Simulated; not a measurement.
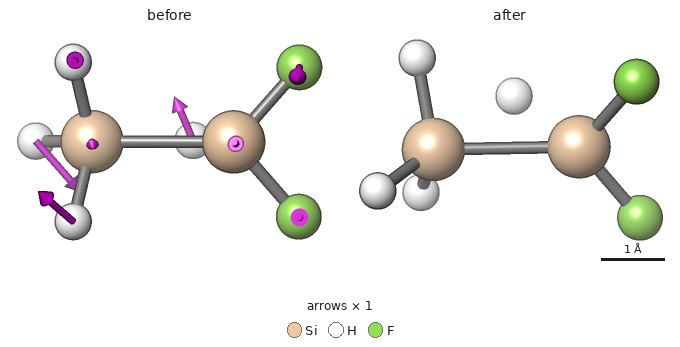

The structure of Si2H4F2 before (left) and after (right) a constrained relaxation, at one scale. The purple arrows give the displacements, at their true length.

The picture is a ball-and-stick view, seen face on.

The reaction that was planned forms Si2–H3 and breaks Si1–Si2, Si1–H3 (atoms numbered from 1 in input order).

Level of theory: RKS PBE0-D4/def2-SVP.

The input:
```yaml
crystal:
  periodic: [false, false, false]
  atoms:
    - {symbol: Si, position_ang: [-0.876800, 0.232500, -0.880400]}
    - {symbol: Si, position_ang: [1.050800, -0.050500, 0.408300]}
    - {symbol: H, position_ang: [-0.890900, -0.387700, 0.896800]}
    - {symbol: F, position_ang: [-1.834800, -0.932800, -1.441000]}
    - {symbol: F, position_ang: [-2.041200, 1.320800, -0.658600]}
    - {symbol: H, position_ang: [1.666700, -1.044600, -0.470300]}
    - {symbol: H, position_ang: [1.451300, 1.356000, 0.378800]}
    - {symbol: H, position_ang: [1.474800, -0.493600, 1.766500]}
basis:
  gaussian: {orbitals: def2-SVP}
hamiltonian: {xc: pbe0, dispersion: d4}
relax: {f_tol: 0.04, max_steps: 150, escape_saddle: false, constraints: [{distance: [1, 2]}, {distance: [0, 1]}, {distance: [0, 2]}]}
```

Launched with:
```bash
dft run in.yaml --threads 4 --pin off --events-out ev --progress --plain --max-ram 9574MiB
```

Describe what moved and what it gained.

After 11 geometry steps the energy has fallen by 75.5 kJ/mol. The largest force component left free by the constraints goes from 0.92 to 0.018 eV/Å. The largest move after the best rigid fit is that of H8, 1.10 Å. Largest moves by element: H 1.10 Å, F 0.71 Å, Si 0.37 Å. Among the contacts that change: Si2–H6 1.463 → 1.510 Å, Si2–H7 1.463 → 1.489 Å. Bond angles that change, for instance: Si1–Si2–H8 140.7° → 98.8°, Si1–Si2–H6 95.6° → 126.2°, H7–Si2–H8 103.1° → 117.3°.

The PBE0-D4/def2-SVP run behind this (8 atoms in its input) needed 11 s of wall time on 4 threads of Arm Neoverse V1. The host was shared, and the program was a development build.
